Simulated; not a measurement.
Consider Pt wire along [100], 13 atoms a period.

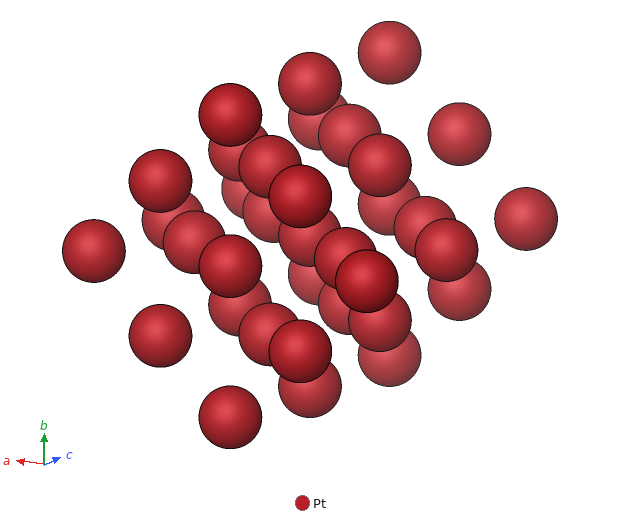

The structure (platinum red). 1×1×2 cells are drawn. Some periodic images of atoms are drawn too.

The cell holds 13 atoms: 13 Pt. Its edges and angles: a = 14.740 Å, b = 14.740 Å, c = 4.033 Å, α = 90.0°, β = 90.0°, γ = 90.0°. Vacuum lies along a and b. The structure's axis is c.

```
Pt
1.0
    14.74000    0.00000    0.00000
     0.00000   14.74000    0.00000
     0.00000    0.00000    4.03317
Pt
13
Direct
  0.25055 0.50000 0.00000
  0.37221 0.37221 0.00000
  0.37221 0.62779 0.00000
  0.50000 0.25055 0.00000
  0.50000 0.50000 0.00000
  0.50000 0.74945 0.00000
  0.62779 0.37221 0.00000
  0.62779 0.62779 0.00000
  0.74945 0.50000 0.00000
  0.36169 0.50000 0.50000
  0.50000 0.36169 0.50000
  0.50000 0.63831 0.50000
  0.63831 0.50000 0.50000
```

Computed with an electronic-structure code: DFT PBE, plane waves, PAW; bands of a perfect wire; PAW set soft_1. Run with cutoff 420 eV, 1×1×20 k-mesh, Fermi-Dirac occupations, smearing width 0.05 eV, PAW set soft 1. Spin-orbit coupling is left out.

**Question.** Predict the electronic bands.

An even count of 234 valence electrons could fill 117 bands, but bands overlap in energy here, so the system is a metal. Of the bands kept, 2 cross the Fermi level on this path.

The electronic bands at the labelled points (eV, zero at the Fermi level; # counts the bands kept):

```tsv
point	#56	#57	#58	#59	#60	#61	#62	#63
Γ	-0.17	-0.17	-0.13	-0.01	0.03	0.20	0.20	0.22
Z	-0.12	-0.11	-0.08	-0.08	-0.07	0.15	0.15	0.20
```

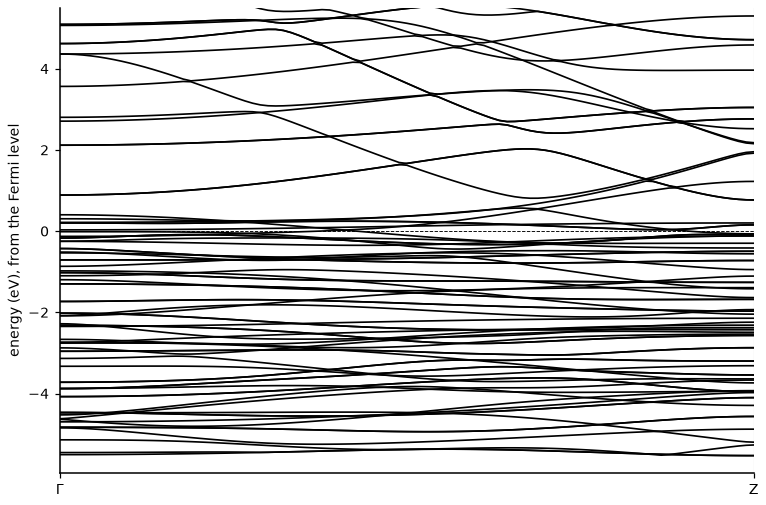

Electronic bands along the path.

Cost of the run (SCF, bands and DOS, PBE, Pt, 13 atoms, k-mesh 1×1×20, cutoff 420 eV): 2.1 min of wall time on 4 threads of Intel Xeon Platinum 8375C at 2.90GHz (Ice Lake), shared host.

[Logs are printed without paths, hosts, clocks, repeated set-up lines and the standing remarks that a program may print on its own settings, such as how far it seeks lower states.]

[Hosts, paths, dates, database ids (printed as entryN), source tags and the programs' standing remarks are cut or masked in the printed files.]
